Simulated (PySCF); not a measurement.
He⁺: atomic calculation

System: He⁺, configuration 2p1, multiplicity 2.
Method: unrestricted BLYP, x2c-TZVPPall plus 1 even-tempered diffuse shell per l, spin-free X2C-1e, Gaussian nucleus (PySCF).

Input:
```python
from pyscf import gto, scf, dft, mp, cc
import basis_set_exchange as bse
mol = gto.M(atom="He 0 0 0", charge=1, spin=1, symmetry="D2h",
            basis=gto.basis.parse(bse.get_basis("x2c-TZVPPall", elements=["He"], fmt="nwchem", augment_diffuse=1)),
            nucmod="G")
mf = dft.UKS(mol, xc="BLYP").sfx2c1e()
mf.irrep_nelec = {'B2u': (1, 0)}
mf.kernel()
```

The script is an equivalent of what the driver set up; the driver started from orbitals of its own, so the log can be shorter than this script's would be, and it computed the properties (radii, ⟨L²⟩, response) afterwards. It held the occupations shell by shell, which the script's counts by irreducible representation don't always enforce.

Hardware: 1 CPU thread, shared host.

Output (extracts):
```
damping factor = 0
level_shift factor = 0
DIIS = <class 'pyscf.scf.diis.CDIIS'>
diis_start_cycle = 1
diis_space = 10
diis_damp = 0
SCF conv_tol = 1e-09
SCF conv_tol_grad = None
number electrons alpha = 1  beta = 0
XC functionals = BLYP
    A. D. Becke.,  Phys. Rev. A 38, 3098 (1988)
    C. Lee, W. Yang, and R. G. Parr.,  Phys. Rev. B 37, 785 (1988)
    B. Miehlich, A. Savin, H. Stoll, and H. Preuss.,  Chem. Phys. Lett. 157, 200 (1989)
cycle= 1 E= -0.514556782175262  delta_E= -0.000106  |g|= 0.000899  |ddm|= 0.0198
cycle= 2 E= -0.5145573859045  delta_E= -6.04e-07  |g|= 6.18e-05  |ddm|= 0.0015
cycle= 3 E= -0.514557389245671  delta_E= -3.34e-09  |g|= 8.66e-07  |ddm|= 0.000119
cycle= 4 E= -0.514557389246006  delta_E= -3.35e-13  |g|= 9.76e-10  |ddm|= 9.02e-07
converged SCF energy = -0.514557389246006  <S^2> = 0.75  2S+1 = 2
```

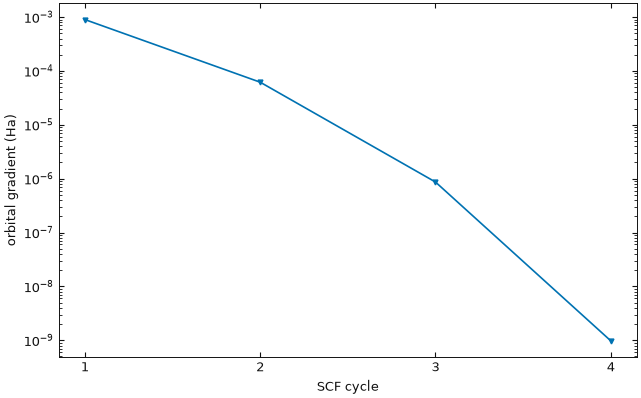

**Figure 1.** Convergence: orbital gradient against the SCF cycle. The residual falls at every step. It goes from 0.00090 to 9.8×10⁻¹⁰ in 4 steps.

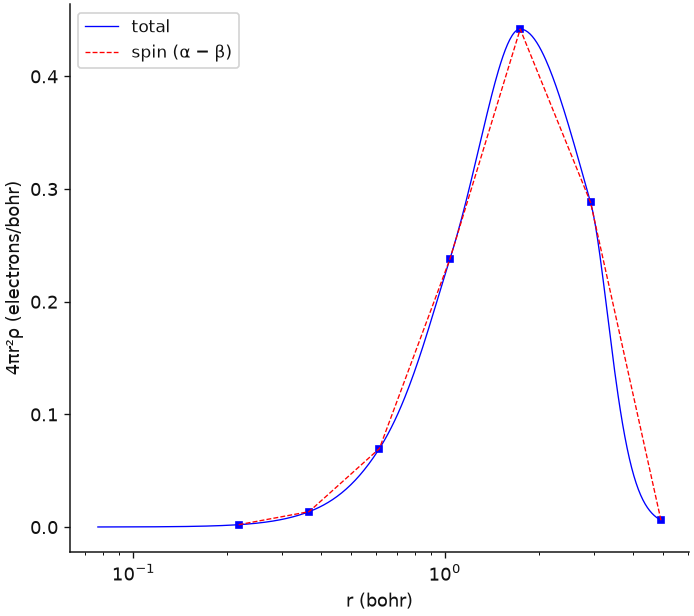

**Figure 2.** Spherically averaged radial density 4πr²ρ of the mean field and its spin part; markers are the stored points, which are sparse, and the line is a monotone interpolation between them. The largest stored value is 0.442 electrons/bohr at r = 1.7 bohr. Root-mean-square radii of the shells: 2p 2.35 bohr.

Results in brief:

| quantity | value |
| --- | --- |
| outcome | converged |
| total energy | −0.514557 hartree |
| ⟨S²⟩ | 0.750 |
| ⟨L²⟩ | 2.00 |
| SCF iterations | 4 |

Remarks:

The driver held the occupations shell by shell, and empty s levels lie below the filled 2p. This is not the ground configuration of the species. To bear in mind: unstable response matrix: no polarizability.
